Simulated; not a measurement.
## Run report: BSiH$_{4}$Br, molecular dynamics (part 2 of 2)

BSiH$_{4}$Br; RKS revPBE/6-31G*. The geometry comes from this level: PBE0-D4/def2-TZVP.

Geometry of the input (Å):
```
Si -0.6778  0.4882  -0.2403
B  0.8765  -0.5371  0.5279
Br 1.7553  -1.8068  -0.5806
H  -1.7183  -0.4730  -0.6988
H  -0.2073  1.2645  -1.4209
H  -1.2883  1.4272  0.7383
H  1.3211  -0.4312  1.6285
```

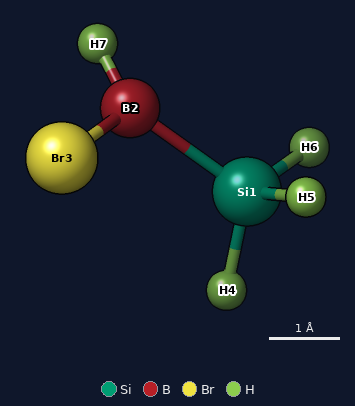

Fig. 1: The geometry at step 23 of the log (ball-and-stick view, seen at a tilt; atoms are numbered from 1 in the order of the input).

What the program printed, continued:
```
md step    49: t =    24.50 fs  T =   167.4 K  F+E_penalty+E_count = -78648.89589964 eV  E_kin = 0.108159 eV  conserved = -78648.78964381 eV  (29 SCF iters)
these checks for a lower state are left out or cut short: starts, cluster_reference, orbital_swaps, neighbouring_geometries, increment
881 factors; their error is unknown
mean field evaluation 384: about -78648.9555 eV, gradient 2.7e-1 eV
mean field -78648.89787695 eV, -2890.2936868401 hartree, gradient 8.5e-6 eV, S^2 0.000000; 0 other end points of the search recorded, 0 dependent functions left out
the calculation of the forces begins
reference -78648.89791851 eV, -2890.2936883675 hartree; 29, 29 occupied and 48, 48 virtual orbitals, 881 factors
881 factors; their error is unknown
mean field -78648.89787695 eV, -2890.2936868401 hartree, gradient 8.5e-6 eV, S^2 0.000000; 1 other end points of the search recorded, 0 dependent functions left out
the calculation of the forces begins
reference -78648.89791851 eV, -2890.2936883675 hartree; 29, 29 occupied and 48, 48 virtual orbitals, 881 factors
md step    50: t =    25.00 fs  T =   170.6 K  F+E_penalty+E_count = -78648.89787695 eV  E_kin = 0.110239 eV  conserved = -78648.78966123 eV  (25 SCF iters)
Total energy: -78648.89791851 eV, -2890.2936883675 hartree
Atom 0 at    -0.697556     0.499678    -0.250114 Å, force     0.137847     0.184812     0.345767 eV/Å
Atom 1 at     0.870574    -0.549201     0.659714 Å, force    -0.169928    -0.121976    -1.356481 eV/Å
Atom 2 at     1.762425    -1.809432    -0.593446 Å, force    -0.315996     0.393016     0.578614 eV/Å
Atom 3 at    -1.845197    -0.444194    -0.581025 Å, force     0.238108     0.180236     0.113838 eV/Å
Atom 4 at    -0.146896     1.025053    -1.568505 Å, force    -0.146934    -0.074463     0.277681 eV/Å
Atom 5 at    -1.251489     1.698912     0.558921 Å, force     0.252241    -0.586219    -0.331626 eV/Å
Atom 6 at     1.397685    -0.469277     1.719650 Å, force     0.004662     0.024594     0.372206 eV/Å
Dipole moment:    -0.047364     0.068427     0.127584 e Å
```

Trajectory as extended XYZ (Å, eV, eV/Å), 14 of the 51 frames kept, from step=0 to step=50:
```
7
Properties=species:S:1:pos:R:3:forces:R:3 step=0 time_fs=0.0 energy=-78648.98379 temperature=300.0
Si   -0.6778    0.4882   -0.2403    0.0437  -0.0038   0.0914
B     0.8765   -0.5371    0.5279   -0.1238   0.1654   0.1169
Br    1.7553   -1.8068   -0.5806    0.2881  -0.3871  -0.2945
H    -1.7183   -0.4730   -0.6988   -0.2164  -0.1497  -0.1059
H    -0.2073    1.2645   -1.4209    0.0498   0.1553  -0.2315
H    -1.2883    1.4272    0.7383   -0.1390   0.1884   0.1608
H     1.3211   -0.4312    1.6285    0.0976   0.0316   0.2629
7
Properties=species:S:1:pos:R:3:forces:R:3 step=4 time_fs=2.0 energy=-78648.96769 temperature=275.4
Si   -0.6845    0.4891   -0.2426    0.5100  -0.3568  -0.1075
B     0.8948   -0.5412    0.5399   -0.3412   0.2874   0.5803
Br    1.7551   -1.8065   -0.5813    0.3535  -0.4078  -0.3125
H    -1.7484   -0.4452   -0.7046   -0.1671  -0.1865  -0.0771
H    -0.1916    1.2459   -1.4266    0.0485   0.1521  -0.2512
H    -1.2717    1.4422    0.6984   -0.3276   0.4881   0.4897
H     1.3242   -0.4591    1.6766   -0.0761   0.0233  -0.3216
7
Properties=species:S:1:pos:R:3:forces:R:3 step=8 time_fs=4.0 energy=-78648.95112 temperature=249.8
Si   -0.6906    0.4896   -0.2450    0.6470  -0.3548  -0.1670
B     0.9119   -0.5443    0.5539   -0.6020   0.3273   0.7497
Br    1.7551   -1.8064   -0.5823    0.3891  -0.3951  -0.3019
H    -1.7845   -0.4242   -0.7132    0.0087  -0.1052   0.0088
H    -0.1742    1.2328   -1.4414   -0.0211   0.0499  -0.1095
H    -1.2669    1.4747    0.6761   -0.2874   0.4278   0.4447
H     1.3247   -0.4859    1.7133   -0.1342   0.0499  -0.6249
7
Properties=species:S:1:pos:R:3:forces:R:3 step=12 time_fs=6.0 energy=-78648.94138 temperature=234.5
Si   -0.6959    0.4896   -0.2476    0.5519  -0.0122  -0.0089
B     0.9269   -0.5463    0.5705   -0.9328   0.2940   0.4422
Br    1.7553   -1.8065   -0.5834    0.3891  -0.3432  -0.2572
H    -1.8202   -0.4071   -0.7214    0.2106   0.0021   0.1065
H    -0.1577    1.2216   -1.4602   -0.1155  -0.0745   0.0859
H    -1.2726    1.5226    0.6699   -0.0647   0.0355   0.1001
H     1.3206   -0.5108    1.7275   -0.0385   0.0983  -0.4685
7
Properties=species:S:1:pos:R:3:forces:R:3 step=15 time_fs=7.5 energy=-78648.91802 temperature=198.5
Si   -0.6993    0.4896   -0.2496    0.4714   0.2872   0.1698
B     0.9359   -0.5471    0.5839   -1.1989   0.2397  -0.0565
Br    1.7555   -1.8067   -0.5843    0.3679  -0.2819  -0.2025
H    -1.8421   -0.3945   -0.7252    0.3128   0.0447   0.1582
H    -0.1480    1.2116   -1.4727   -0.1669  -0.1365   0.1917
H    -1.2789    1.5602    0.6686    0.1072  -0.2863  -0.1664
H     1.3163   -0.5271    1.7262    0.1064   0.1330  -0.0943
7
Properties=species:S:1:pos:R:3:forces:R:3 step=19 time_fs=9.5 energy=-78648.87265 temperature=128.7
Si   -0.7033    0.4899   -0.2520    0.4694   0.5499   0.4015
B     0.9442   -0.5474    0.6015   -1.4743   0.1567  -0.7532
Br    1.7561   -1.8070   -0.5855    0.3192  -0.1829  -0.1098
H    -1.8610   -0.3764   -0.7248    0.3338   0.0167   0.1781
H    -0.1407    1.1937   -1.4828   -0.1780  -0.1481   0.2189
H    -1.2835    1.6002    0.6608    0.2420  -0.5537  -0.3656
H     1.3148   -0.5443    1.7230    0.2879   0.1614   0.4299
7
Properties=species:S:1:pos:R:3:forces:R:3 step=23 time_fs=11.5 energy=-78648.85768 temperature=105.7
Si   -0.7066    0.4910   -0.2538    0.6102   0.5727   0.5845
B     0.9473   -0.5472    0.6166   -1.4982   0.0757  -0.9468
Br    1.7567   -1.8075   -0.5868    0.2564  -0.0809  -0.0077
H    -1.8675   -0.3578   -0.7178    0.2220  -0.1026   0.1431
H    -0.1399    1.1703   -1.4851   -0.1166  -0.0819   0.1064
H    -1.2793    1.6198    0.6397    0.2394  -0.5561  -0.3387
H     1.3237   -0.5554    1.7347    0.2870   0.1731   0.4593
7
Properties=species:S:1:pos:R:3:forces:R:3 step=27 time_fs=13.5 energy=-78648.86837 temperature=122.0
Si   -0.7091    0.4928   -0.2549    0.8566   0.3277   0.6511
B     0.9452   -0.5467    0.6285   -1.2569  -0.0038  -0.5836
Br    1.7575   -1.8080   -0.5882    0.1839   0.0158   0.0961
H    -1.8657   -0.3434   -0.7054    0.0391  -0.2610   0.0794
H    -0.1435    1.1440   -1.4835   -0.0097   0.0236  -0.0918
H    -1.2663    1.6190    0.6062    0.1045  -0.2825  -0.1002
H     1.3430   -0.5599    1.7623    0.0824   0.1803  -0.0510
7
Properties=species:S:1:pos:R:3:forces:R:3 step=31 time_fs=15.5 energy=-78648.85789 temperature=106.2
Si   -0.7104    0.4951   -0.2551    1.1135  -0.1302   0.5234
B     0.9385   -0.5462    0.6382   -0.9361  -0.0716  -0.2102
Br    1.7584   -1.8085   -0.5895    0.1014   0.1082   0.2013
H    -1.8622   -0.3387   -0.6899   -0.0963  -0.3662   0.0335
H    -0.1475    1.1184   -1.4853    0.0809   0.1021  -0.2548
H    -1.2495    1.6080    0.5692   -0.1155   0.1805   0.2620
H     1.3654   -0.5575    1.7880   -0.1479   0.1773  -0.5551
7
Properties=species:S:1:pos:R:3:forces:R:3 step=35 time_fs=17.5 energy=-78648.84782 temperature=91.2
Si   -0.7102    0.4972   -0.2546    1.2143  -0.5410   0.2713
B     0.9285   -0.5459    0.6472   -0.6970  -0.1162  -0.2122
Br    1.7593   -1.8089   -0.5906    0.0100   0.1959   0.3052
H    -1.8620   -0.3477   -0.6729   -0.0851  -0.3386   0.0405
H    -0.1486    1.0964   -1.4964    0.0929   0.1006  -0.2594
H    -1.2370    1.6035    0.5420   -0.2823   0.5421   0.5206
H     1.3825   -0.5483    1.7937   -0.2528   0.1573  -0.6660
7
Properties=species:S:1:pos:R:3:forces:R:3 step=38 time_fs=19.0 energy=-78648.86616 temperature=119.6
Si   -0.7090    0.4983   -0.2540    1.1042  -0.6092   0.1402
B     0.9193   -0.5460    0.6534   -0.6116  -0.1345  -0.4991
Br    1.7600   -1.8092   -0.5914   -0.0620   0.2557   0.3786
H    -1.8639   -0.3629   -0.6592    0.0143  -0.2306   0.0755
H    -0.1472    1.0825   -1.5112    0.0445   0.0504  -0.1462
H    -1.2342    1.6127    0.5338   -0.2753   0.5332   0.4987
H     1.3894   -0.5375    1.7817   -0.2141   0.1351  -0.4476
7
Properties=species:S:1:pos:R:3:forces:R:3 step=42 time_fs=21.0 energy=-78648.89721 temperature=167.8
Si   -0.7061    0.4991   -0.2529    0.7622  -0.3635   0.1345
B     0.9051   -0.5466    0.6599   -0.5979  -0.1482  -1.1140
Br    1.7609   -1.8094   -0.5923   -0.1570   0.3223   0.4652
H    -1.8655   -0.3904   -0.6381    0.1797  -0.0370   0.1260
H    -0.1441    1.0652   -1.5351   -0.0544  -0.0348   0.0751
H    -1.2390    1.6415    0.5386   -0.0968   0.1539   0.2076
H     1.3920   -0.5186    1.7526   -0.0358   0.1073   0.1055
7
Properties=species:S:1:pos:R:3:forces:R:3 step=46 time_fs=23.0 energy=-78648.89747 temperature=169.2
Si   -0.7021    0.4994   -0.2517    0.3904  -0.0172   0.2366
B     0.8888   -0.5476    0.6625   -0.5230  -0.1524  -1.5468
Br    1.7617   -1.8095   -0.5930   -0.2439   0.3687   0.5332
H    -1.8604   -0.4194   -0.6123    0.2748   0.1214   0.1436
H    -0.1431    1.0467   -1.5563   -0.1314  -0.0859   0.2472
H    -1.2475    1.6759    0.5511    0.1227  -0.3162  -0.1366
H     1.3931   -0.4955    1.7270    0.1104   0.0817   0.5228
7
Properties=species:S:1:pos:R:3:forces:R:3 step=50 time_fs=25.0 energy=-78648.89788 temperature=170.6
Si   -0.6976    0.4997   -0.2501    0.1378   0.1848   0.3458
B     0.8706   -0.5492    0.6597   -0.1699  -0.1220  -1.3565
Br    1.7624   -1.8094   -0.5934   -0.3160   0.3930   0.5786
H    -1.8452   -0.4442   -0.5810    0.2381   0.1802   0.1138
H    -0.1469    1.0251   -1.5685   -0.1469  -0.0745   0.2777
H    -1.2515    1.6989    0.5589    0.2522  -0.5862  -0.3316
H     1.3977   -0.4693    1.7196    0.0047   0.0246   0.3722
```

Results in brief:

| quantity | value |
| --- | --- |
| outcome | finished |
| mean temperature over the second half | 134 K |
| trajectory | 50 steps, 25 fs |
| ensemble | nvt_nose_hoover |
| temperature in the input | 300 K |
| time step | 0.5 fs |
| potential energy (last step) | −78648.8979 eV |
| SCF solution under orbital rotations (last step) | stable |
| largest force (length of the vector) (last step) | 1.373 eV/Å |
| dipole moment (last step) | 0.73 D |
| hardware | 2 threads of Arm Neoverse V1, 23 GiB of memory available, shared host |
| wall time | 59 s (CPU time 1.9 min) |
| peak memory | 0.13 GiB |

Remarks:

So short a trajectory is not equilibrated. The mean temperature stays far from the 300 K of the thermostat over the second half: the run isn't equilibrated.
